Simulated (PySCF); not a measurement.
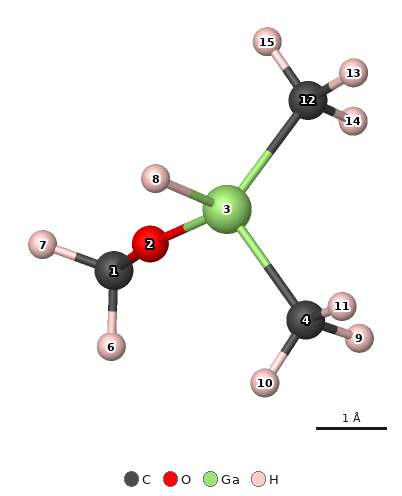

*The starting structure (ball-and-stick view, seen at a tilt; atoms are numbered from 1 in the order of the input). Sticks mark near contacts.*

C3H10GaO (charge −1): geometry relaxation

C3H10GaO, charge −1, SMILES C[O][GaH-]([CH3])[CH3], computed with PBE0-D3(BJ)/ma-def2-SVP geometry optimisation, gas phase (PySCF 2.14.0).

Input
```
{"job": {"xc": "PBE0", "basis": "ma-def2-SVP", "d3": "d3bj", "grid": 1, "kind": "geom"}, "charge": -1, "multiplicity": 1}
C     -2.188326    -0.302040     0.548207
O     -1.042084     0.278647     0.052514
Ga     0.549505     0.549408    -0.712415
C      2.062856    -0.093896     0.531063
H     -2.458162    -1.224947     0.010486
H     -2.082208    -0.562229     1.614843
H     -3.044343     0.389258     0.461930
H      0.542762     2.123453    -0.848567
H      2.124060    -1.190512     0.567575
H      1.938037     0.240163     1.568507
H      3.052218     0.256886     0.213281
C      0.615470    -0.378961    -2.552297
H      1.544657    -0.195029    -3.104054
H      0.531631    -1.469856    -2.449150
H     -0.202512    -0.072159    -3.216354
```

The first line tells a small driver script what to run in PySCF; the rest is the geometry in Å.

Machine: 1 CPU thread, shared host.

Launch command:
```bash
OMP_NUM_THREADS=1 python <driver script> task.json out
```

Output
```
step   0  E = -2119.59129324  max force = 0.046089
step   1  E = -2119.59968818  max force = 0.009908
step   2  E = -2119.60153274  max force = 0.009089
step   3  E = -2119.60528761  max force = 0.015879
step   4  E = -2119.60521706  max force = 0.014757
step   5  E = -2119.60771042  max force = 0.008643
step   6  E = -2119.60814399  max force = 0.003968
step   7  E = -2119.60828299  max force = 0.001254
step   8  E = -2119.60830981  max force = 0.001284
step   9  E = -2119.60835300  max force = 0.001104
step  10  E = -2119.60846963  max force = 0.001830
step  11  E = -2119.60853774  max force = 0.001782
step  12  E = -2119.60860164  max force = 0.000890
step  13  E = -2119.60861327  max force = 0.000346
optimisation converged
```

Trajectory as extended XYZ (Å, eV, eV/Å), 14 frames, from step=0 to step=13
```
15
Properties=species:S:1:pos:R:3:forces:R:3 step=0 energy=-57677.01688
C    -2.1883   -0.3020    0.5482    1.5199   0.5997  -0.6631
O    -1.0421    0.2787    0.0525   -2.3700  -0.5244   1.1487
Ga    0.5495    0.5494   -0.7124    1.5815  -0.1867  -0.7514
C     2.0629   -0.0939    0.5311   -0.2888  -0.1117  -0.2117
H    -2.4582   -1.2249    0.0105   -0.2259  -0.4072  -0.1382
H    -2.0822   -0.5622    1.6148   -0.0965  -0.1565   0.3843
H    -3.0443    0.3893    0.4619   -0.3474   0.1202   0.0348
H     0.5428    2.1235   -0.8486    0.1908   0.6156  -0.1400
H     2.1241   -1.1905    0.5676   -0.0345  -0.2867  -0.0335
H     1.9380    0.2402    1.5685   -0.1760   0.1763   0.2304
H     3.0522    0.2569    0.2133    0.2354   0.1688  -0.2166
C     0.6155   -0.3790   -2.5523   -0.0609  -0.0612   0.3719
H     1.5447   -0.1950   -3.1040    0.3481   0.1437  -0.0504
H     0.5316   -1.4699   -2.4491   -0.0127  -0.2781   0.0837
H    -0.2025   -0.0722   -3.2163   -0.2629   0.1881  -0.0487
15
Properties=species:S:1:pos:R:3:forces:R:3 step=1 energy=-57677.24532
C    -2.1474   -0.3513    0.5207   -0.1075   0.0692   0.1403
O    -1.1158    0.3926    0.0923    0.4099   0.5095  -0.1886
Ga    0.5877    0.6137   -0.7292   -0.0545  -0.0970   0.0008
C     2.0411   -0.0821    0.5240   -0.0821  -0.1125   0.0073
H    -2.3393   -1.2850   -0.0636    0.0072  -0.0926  -0.0121
H    -2.0439   -0.6601    1.5929   -0.0326  -0.1764  -0.0025
H    -3.1038    0.2346    0.4867   -0.0396  -0.1619  -0.0219
H     0.6658    2.2249   -0.9047    0.0398  -0.0374  -0.0183
H     2.0462   -1.1865    0.5830   -0.0327  -0.0018  -0.0262
H     1.9102    0.2938    1.5541   -0.0436   0.0520  -0.0144
H     3.0492    0.2254    0.1903   -0.0189   0.0431  -0.0569
C     0.5977   -0.3666   -2.5205   -0.0752  -0.1075   0.0788
H     1.5470   -0.2259   -3.0690    0.0335   0.0566   0.0498
H     0.4635   -1.4564   -2.3881    0.0081   0.0008   0.0351
H    -0.2170   -0.0229   -3.1821   -0.0118   0.0561   0.0288
15
Properties=species:S:1:pos:R:3:forces:R:3 step=2 energy=-57677.29552
C    -2.1029   -0.3485    0.5000    0.1730  -0.1835   0.0201
O    -1.1033    0.4580    0.0848   -0.1899   0.4674   0.0755
Ga    0.5937    0.6480   -0.7341   -0.0380  -0.1151  -0.0058
C     2.0042   -0.0854    0.5239    0.0261  -0.0712   0.0637
H    -2.2366   -1.2786   -0.1104   -0.0101  -0.0112   0.0011
H    -1.9785   -0.6990    1.5585    0.0144  -0.0676  -0.0281
H    -3.0995    0.1638    0.4895    0.0553  -0.0085  -0.0697
H     0.7261    2.2504   -0.9330    0.0184  -0.0151  -0.0118
H     1.9661   -1.1887    0.5923   -0.0154   0.0172  -0.0120
H     1.8780    0.3136    1.5462   -0.0047   0.0171  -0.0147
H     3.0203    0.1880    0.1836   -0.0055   0.0061  -0.0087
C     0.5714   -0.3658   -2.4909   -0.0471  -0.0874  -0.0412
H     1.5283   -0.2556   -3.0337    0.0054   0.0180   0.0140
H     0.4067   -1.4483   -2.3337    0.0086   0.0203   0.0121
H    -0.2329   -0.0039   -3.1560    0.0096   0.0134   0.0056
15
Properties=species:S:1:pos:R:3:forces:R:3 step=3 energy=-57677.39769
C    -1.9392   -0.3523    0.4244    0.4691  -0.4919  -0.0399
O    -1.1020    0.6599    0.0750   -0.8166   0.3639   0.3125
Ga    0.5857    0.7407   -0.7379    0.1479  -0.1689  -0.0668
C     1.8899   -0.0930    0.5501    0.1773   0.0565   0.0745
H    -1.9064   -1.2382   -0.2677   -0.0612   0.1570   0.0044
H    -1.7190   -0.7934    1.4339    0.0181   0.0885  -0.0227
H    -3.0101   -0.0464    0.4747    0.0083   0.1441  -0.0887
H     0.8696    2.3085   -1.0014   -0.0201   0.0207  -0.0034
H     1.7291   -1.1817    0.6472    0.0145   0.0135   0.0202
H     1.7893    0.3658    1.5499    0.0454  -0.0499   0.0099
H     2.9261    0.0732    0.2000    0.0113  -0.0612   0.0734
C     0.4690   -0.3652   -2.4184    0.0342   0.0301  -0.1663
H     1.4405   -0.3508   -2.9470   -0.0477  -0.0551  -0.0420
H     0.2173   -1.4174   -2.1935    0.0026   0.0157  -0.0301
H    -0.2985    0.0387   -3.1024    0.0168  -0.0630  -0.0350
15
Properties=species:S:1:pos:R:3:forces:R:3 step=4 energy=-57677.39577
C    -1.6928   -0.3496    0.3070    0.3388  -0.5478   0.2602
O    -1.1537    0.8883    0.0746   -0.7588  -0.1093   0.1712
Ga    0.5380    0.8259   -0.7255    0.4768   0.0044  -0.1706
C     1.7348   -0.1044    0.6080    0.1612   0.1553  -0.0020
H    -1.4671   -1.1097   -0.4908   -0.2771   0.2923   0.0621
H    -1.2938   -0.8490    1.2316   -0.0473   0.1809   0.0275
H    -2.7952   -0.3379    0.4462   -0.0966   0.1610  -0.1225
H     0.9794    2.3401   -1.0518    0.0054   0.0573  -0.0257
H     1.4445   -1.1613    0.7360    0.0390  -0.0082   0.0466
H     1.6745    0.4064    1.5855    0.0534  -0.0888   0.0376
H     2.7846   -0.0655    0.2617   -0.0040  -0.0792   0.0911
C     0.3195   -0.3658   -2.3402    0.1406   0.1420  -0.1786
H     1.2955   -0.4653   -2.8506   -0.0633  -0.0716  -0.0583
H    -0.0258   -1.3731   -2.0496    0.0351   0.0068  -0.0953
H    -0.4011    0.0690   -3.0552   -0.0032  -0.0952  -0.0435
15
Properties=species:S:1:pos:R:3:forces:R:3 step=5 energy=-57677.46362
C    -1.8232   -0.3557    0.3850    0.1744  -0.2538  -0.0693
O    -1.1427    0.7915    0.0873   -0.4444   0.0274   0.2086
Ga    0.5618    0.7853   -0.7326    0.1747  -0.1862  -0.0422
C     1.8242   -0.0988    0.5858    0.0605   0.1238  -0.0305
H    -1.7068   -1.1714   -0.3736   -0.0233   0.0949  -0.0444
H    -1.5249   -0.8443    1.3507    0.0452   0.1737  -0.0046
H    -2.9209   -0.1849    0.4671   -0.0289   0.0883   0.0055
H     0.9310    2.3267   -1.0359   -0.0244   0.0260   0.0012
H     1.5945   -1.1718    0.7062    0.0128  -0.0124   0.0284
H     1.7507    0.3880    1.5744    0.0260  -0.0472   0.0179
H     2.8701   -0.0069    0.2394    0.0121  -0.0517   0.0431
C     0.3981   -0.3625   -2.3979    0.0537   0.1285  -0.0314
H     1.3724   -0.4068   -2.9186   -0.0249  -0.0389  -0.0300
H     0.1003   -1.3956   -2.1489   -0.0092  -0.0223  -0.0305
H    -0.3433    0.0554   -3.1016   -0.0042  -0.0502  -0.0219
15
Properties=species:S:1:pos:R:3:forces:R:3 step=6 energy=-57677.47542
C    -1.8236   -0.3558    0.3894    0.1098  -0.1748  -0.0403
O    -1.1603    0.8004    0.0927   -0.2041   0.0763   0.0529
Ga    0.5555    0.7744   -0.7301    0.1056  -0.0960  -0.0110
C     1.8265   -0.1002    0.5926    0.0026   0.0641  -0.0324
H    -1.7071   -1.1599   -0.3795   -0.0209   0.0295  -0.0221
H    -1.5017   -0.8334    1.3509   -0.0017   0.0675   0.0053
H    -2.9231   -0.1952    0.4835    0.0004   0.0596   0.0243
H     0.9238    2.3171   -1.0337   -0.0172   0.0228   0.0032
H     1.5989   -1.1732    0.7209    0.0094  -0.0127   0.0213
H     1.7563    0.3860    1.5817    0.0124  -0.0212   0.0083
H     2.8738   -0.0147    0.2491    0.0043  -0.0268   0.0152
C     0.3967   -0.3587   -2.4100    0.0210   0.0640   0.0168
H     1.3702   -0.4020   -2.9320   -0.0105  -0.0146  -0.0127
H     0.0993   -1.3955   -2.1741   -0.0065  -0.0175  -0.0231
H    -0.3440    0.0589   -3.1145   -0.0047  -0.0202  -0.0058
15
Properties=species:S:1:pos:R:3:forces:R:3 step=7 energy=-57677.47920
C    -1.8105   -0.3589    0.3911   -0.0645  -0.0138  -0.0171
O    -1.1749    0.8145    0.0958    0.0161  -0.0051  -0.0514
Ga    0.5507    0.7685   -0.7284    0.0391   0.0100   0.0169
C     1.8225   -0.1034    0.5968   -0.0229  -0.0013  -0.0075
H    -1.7008   -1.1507   -0.3902    0.0235   0.0002   0.0056
H    -1.4715   -0.8297    1.3484    0.0170  -0.0007  -0.0077
H    -2.9106   -0.2074    0.5004   -0.0016   0.0065   0.0413
H     0.9202    2.3132   -1.0319   -0.0073   0.0046   0.0044
H     1.5924   -1.1754    0.7353    0.0017  -0.0014   0.0064
H     1.7581    0.3841    1.5857    0.0048   0.0023   0.0003
H     2.8710   -0.0296    0.2551    0.0024  -0.0049  -0.0052
C     0.3905   -0.3530   -2.4164   -0.0052  -0.0065   0.0235
H     1.3625   -0.3973   -2.9409    0.0008   0.0048  -0.0036
H     0.0914   -1.3932   -2.1936    0.0002  -0.0007  -0.0079
H    -0.3499    0.0663   -3.1202   -0.0043   0.0059   0.0020
15
Properties=species:S:1:pos:R:3:forces:R:3 step=8 energy=-57677.47993
C    -1.8093   -0.3580    0.3930    0.0064  -0.0209  -0.0069
O    -1.1781    0.8167    0.0923    0.0027   0.0141  -0.0660
Ga    0.5506    0.7678   -0.7291    0.0138   0.0243   0.0216
C     1.8193   -0.1066    0.5969   -0.0175  -0.0103   0.0038
H    -1.7009   -1.1477   -0.3905   -0.0047  -0.0110   0.0003
H    -1.4518   -0.8272    1.3440   -0.0123  -0.0193   0.0073
H    -2.9090   -0.2129    0.5170    0.0191   0.0178   0.0315
H     0.9197    2.3137   -1.0298   -0.0037  -0.0038   0.0043
H     1.5872   -1.1779    0.7381   -0.0020   0.0010   0.0009
H     1.7570    0.3818    1.5855    0.0041   0.0058  -0.0020
H     2.8683   -0.0371    0.2556    0.0004  -0.0012  -0.0077
C     0.3893   -0.3503   -2.4190   -0.0053  -0.0157   0.0126
H     1.3606   -0.3938   -2.9449    0.0010   0.0070  -0.0021
H     0.0897   -1.3914   -2.2008    0.0013   0.0031  -0.0013
H    -0.3514    0.0711   -3.1213   -0.0032   0.0092   0.0037
15
Properties=species:S:1:pos:R:3:forces:R:3 step=9 energy=-57677.48110
C    -1.8025   -0.3582    0.3979    0.0466  -0.0090  -0.0091
O    -1.1808    0.8192    0.0853   -0.0090  -0.0007  -0.0568
Ga    0.5515    0.7682   -0.7312   -0.0192   0.0305   0.0275
C     1.8130   -0.1132    0.5953    0.0007  -0.0140   0.0207
H    -1.7067   -1.1456   -0.3895   -0.0179  -0.0135  -0.0019
H    -1.4208   -0.8282    1.3390   -0.0208  -0.0200   0.0122
H    -2.8995   -0.2175    0.5475    0.0219   0.0223   0.0244
H     0.9209    2.3153   -1.0258    0.0030  -0.0090   0.0020
H     1.5746   -1.1826    0.7409   -0.0070   0.0034  -0.0055
H     1.7559    0.3780    1.5830    0.0038   0.0062  -0.0055
H     2.8625   -0.0524    0.2533   -0.0025   0.0004  -0.0076
C     0.3864   -0.3442   -2.4232    0.0012  -0.0183  -0.0122
H     1.3562   -0.3861   -2.9526   -0.0017   0.0066  -0.0010
H     0.0859   -1.3864   -2.2115    0.0019   0.0069   0.0074
H    -0.3554    0.0820   -3.1215   -0.0011   0.0083   0.0053
15
Properties=species:S:1:pos:R:3:forces:R:3 step=10 energy=-57677.48428
C    -1.7755   -0.3603    0.4198    0.0793   0.0170  -0.0490
O    -1.1886    0.8237    0.0611   -0.0165  -0.0494  -0.0016
Ga    0.5536    0.7700   -0.7387   -0.0941   0.0323   0.0340
C     1.7909   -0.1379    0.5886    0.0484  -0.0138   0.0526
H    -1.7383   -1.1424   -0.3785   -0.0242  -0.0142   0.0021
H    -1.3151   -0.8350    1.3226   -0.0251  -0.0013   0.0132
H    -2.8567   -0.2268    0.6588    0.0131   0.0258   0.0220
H     0.9270    2.3194   -1.0107    0.0226  -0.0117  -0.0060
H     1.5270   -1.1994    0.7469   -0.0161   0.0074  -0.0176
H     1.7548    0.3629    1.5729    0.0014   0.0031  -0.0108
H     2.8403   -0.1089    0.2412   -0.0091   0.0013  -0.0057
C     0.3770   -0.3201   -2.4411    0.0252  -0.0106  -0.0704
H     1.3405   -0.3546   -2.9831   -0.0082   0.0020   0.0029
H     0.0744   -1.3655   -2.2493    0.0008   0.0115   0.0263
H    -0.3701    0.1233   -3.1234    0.0024   0.0006   0.0080
15
Properties=species:S:1:pos:R:3:forces:R:3 step=11 energy=-57677.48613
C    -1.7657   -0.3621    0.4336    0.0475   0.0071  -0.0562
O    -1.1913    0.8195    0.0494   -0.0117  -0.0431   0.0190
Ga    0.5537    0.7704   -0.7427   -0.0916   0.0158   0.0278
C     1.7826   -0.1502    0.5840    0.0508  -0.0046   0.0409
H    -1.7656   -1.1463   -0.3645   -0.0118  -0.0029   0.0067
H    -1.2734   -0.8385    1.3184   -0.0120   0.0058   0.0087
H    -2.8355   -0.2231    0.7159    0.0051   0.0217   0.0190
H     0.9313    2.3203   -1.0028    0.0232  -0.0062  -0.0068
H     1.5047   -1.2075    0.7454   -0.0137   0.0056  -0.0141
H     1.7578    0.3542    1.5667   -0.0001  -0.0009  -0.0078
H     2.8305   -0.1359    0.2314   -0.0086  -0.0007  -0.0034
C     0.3761   -0.3068   -2.4531    0.0307   0.0012  -0.0670
H     1.3366   -0.3359   -3.0007   -0.0081  -0.0018   0.0041
H     0.0741   -1.3533   -2.2674   -0.0009   0.0080   0.0235
H    -0.3747    0.1434   -3.1267    0.0013  -0.0050   0.0054
15
Properties=species:S:1:pos:R:3:forces:R:3 step=12 energy=-57677.48787
C    -1.7605   -0.3643    0.4494   -0.0087  -0.0120  -0.0242
O    -1.1947    0.8111    0.0394    0.0051  -0.0049   0.0146
Ga    0.5513    0.7703   -0.7464   -0.0458  -0.0044   0.0102
C     1.7766   -0.1618    0.5784    0.0237   0.0061   0.0051
H    -1.8015   -1.1528   -0.3442    0.0029   0.0092   0.0055
H    -1.2408   -0.8418    1.3177    0.0053   0.0051  -0.0005
H    -2.8164   -0.2128    0.7748   -0.0003   0.0068   0.0088
H     0.9370    2.3199   -0.9953    0.0115   0.0019  -0.0030
H     1.4839   -1.2149    0.7398   -0.0043   0.0000  -0.0022
H     1.7641    0.3444    1.5600   -0.0008  -0.0040  -0.0004
H     2.8217   -0.1612    0.2177   -0.0033  -0.0027  -0.0010
C     0.3793   -0.2927   -2.4679    0.0204   0.0106  -0.0237
H     1.3378   -0.3161   -3.0187   -0.0026  -0.0039   0.0040
H     0.0793   -1.3399   -2.2837   -0.0021  -0.0001   0.0081
H    -0.3758    0.1609   -3.1342   -0.0009  -0.0078  -0.0012
15
Properties=species:S:1:pos:R:3:forces:R:3 step=13 energy=-57677.48819
C    -1.7609   -0.3642    0.4540   -0.0165  -0.0131  -0.0063
O    -1.1968    0.8098    0.0388    0.0113   0.0091   0.0057
Ga    0.5485    0.7705   -0.7469   -0.0178  -0.0030   0.0015
C     1.7755   -0.1642    0.5761    0.0045   0.0041  -0.0069
H    -1.8118   -1.1526   -0.3387    0.0028   0.0053   0.0002
H    -1.2336   -0.8424    1.3174    0.0042   0.0028  -0.0028
H    -2.8130   -0.2095    0.7905    0.0016   0.0017   0.0054
H     0.9390    2.3196   -0.9939    0.0030   0.0020  -0.0004
H     1.4789   -1.2164    0.7368    0.0003  -0.0015   0.0018
H     1.7668    0.3413    1.5580    0.0002  -0.0026   0.0017
H     2.8192   -0.1669    0.2120   -0.0005  -0.0016  -0.0009
C     0.3812   -0.2896   -2.4718    0.0075   0.0061   0.0005
H     1.3403   -0.3125   -3.0210    0.0010  -0.0020   0.0030
H     0.0820   -1.3368   -2.2857   -0.0012  -0.0021   0.0010
H    -0.3743    0.1622   -3.1386   -0.0004  -0.0052  -0.0035
```

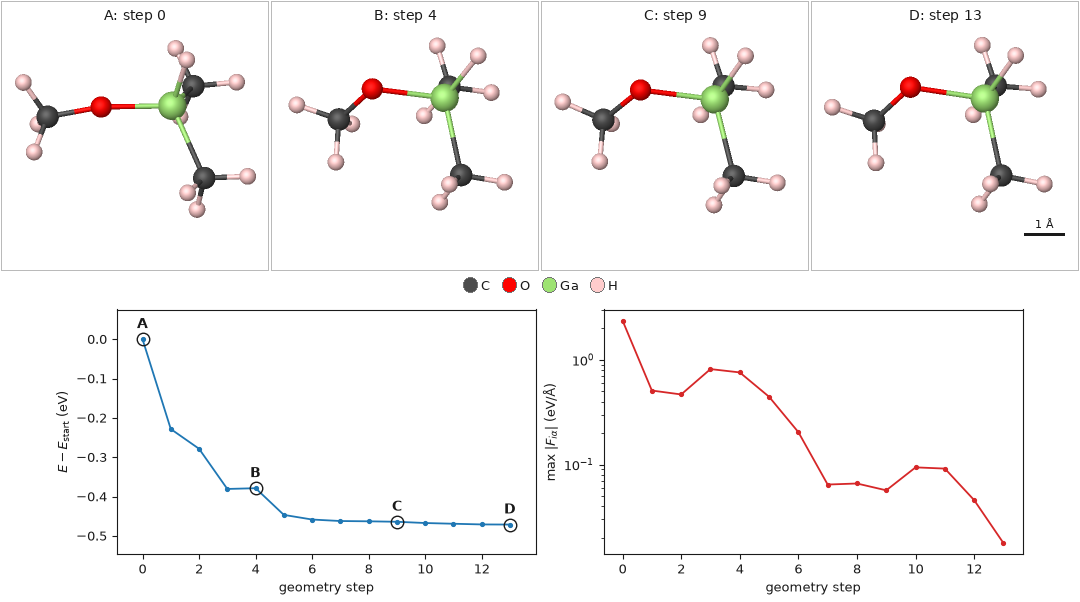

*Frames of the relaxation (ball-and-stick view, seen at a tilt) above the curves, on which the letters mark them (steps are counted from 0).*

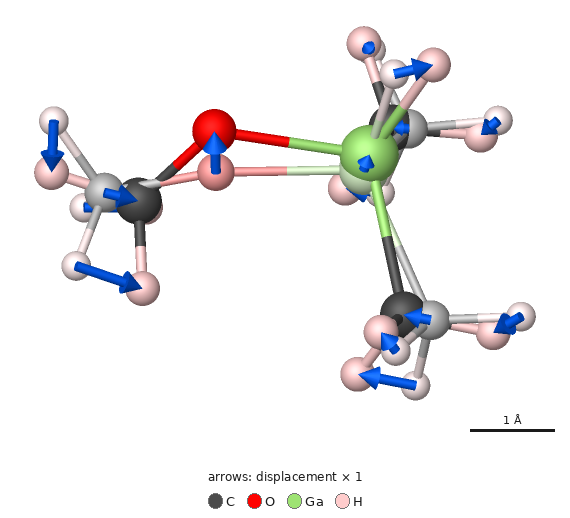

*Start (faint) and end (solid) with the displacements as blue arrows, at true length (ball-and-stick view, seen at a tilt). The two geometries are laid on each other by the best rigid fit.*

After 13 geometry steps the energy has fallen by 0.471 eV. The largest force component goes from 2.4 to 0.018 eV/Å. The atom that moves furthest after the best rigid fit is H6 (0.89 Å). By element the largest moves are H 0.89 Å, O 0.58 Å, C 0.43 Å, Ga 0.22 Å. Among the contacts that change: O2–Ga3 1.787 → 1.914 Å, Ga3–H8 1.580 → 1.617 Å, Ga3–C12 2.062 → 2.031 Å, C1–H5 1.102 → 1.119 Å. Among the angles that change: C1–O2–Ga3 163.6° → 118.9°, O2–Ga3–H8 100.6° → 105.3°, O2–Ga3–C4 110.4° → 107.0°. (Atoms are counted from 1 in the order of the input.)

Summary

- outcome: converged
- total energy: −2119.608613 hartree
- point group: C1
- wall time: 2.3 min
- peak memory: 0.63 GiB

Hardware used: one thread of Arm Neoverse V2. The machine was shared with other jobs.
